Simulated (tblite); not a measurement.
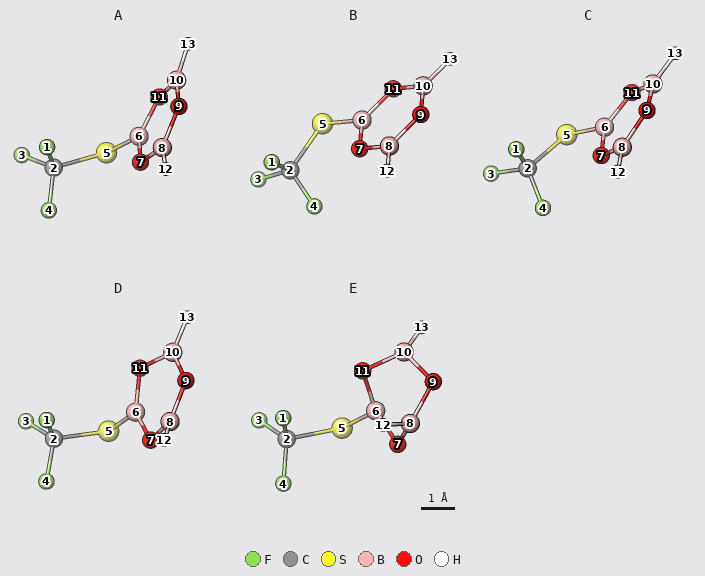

5 geometries from one relaxation of CH₂B₃F₃O₃S, in shuffled order. A ball-and-stick model, seen from a free direction.

Theory: tblite, GFN2-xTB geometry optimisation, gas phase. 

Put them in the order of the run, from the start to the converged end.

E, D, A, C, B. They are steps 0, 11, 37, 60, 109, at +386.9 kJ/mol, +63.4 kJ/mol, +21.4 kJ/mol, +7.23 kJ/mol relative to the last. The atom that moves furthest after the best rigid fit is O7 (1.37 Å). By element the largest moves are O 1.37 Å, S 1.13 Å, F 1.00 Å, H 0.99 Å, B 0.68 Å, C 0.21 Å. Some distances before and after: O9–B10 1.478 → 1.358 Å, B6–O11 1.472 → 1.353 Å, O7–B8 1.480 → 1.367 Å, B8–O9 1.463 → 1.356 Å. Among the angles between lasting bonds that change: B6–O11–B10 104.7° → 119.3°, B8–O9–B10 106.9° → 121.5°, B6–O7–B8 107.1° → 119.5°. Among other motions, torsion angles change about C2–S5 by about 45°. Over 109 geometry steps the energy falls by 386.9 kJ/mol. Cost: 0.66 s on 1 thread of Arm Neoverse V2, with other jobs on the host.
